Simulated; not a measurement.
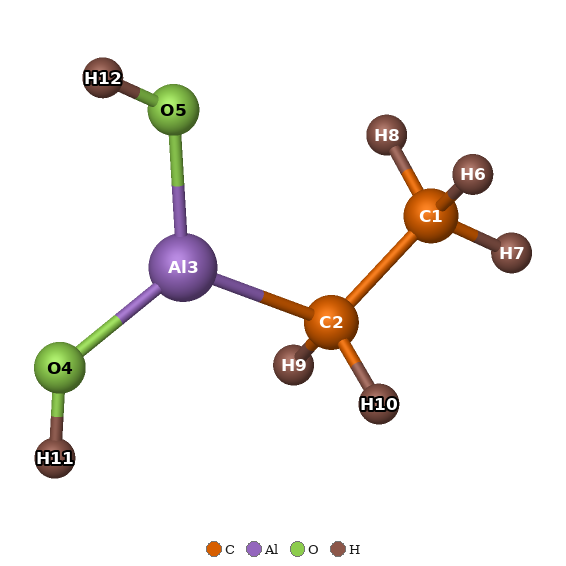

Harmonic vibrations computed with RKS PBE0-D4/def2-TZVP at a stationary point of the same level.

### Is this a minimum or a saddle point?

A minimum: no imaginary frequency, and the lowest mode lies at 27 cm⁻¹.

### How many vibrational modes are there, and where do they lie?

30 modes: 27, 108, 164, 219, 262, 296, 324, 385, 552, 610, 624, 646, 825, 909, 935, 970, 1040, 1229, 1254, 1411, 1440, 1490, 1499, 3023, 3041, 3057, 3105, 3120, 3958, 3972 cm⁻¹.

The PBE0-D4/def2-TZVP vibrational analysis behind this (12 atoms in its input) took 2.7 min (wall time) on 4 threads of Arm Neoverse V1. The host was shared, and the program was a development build.
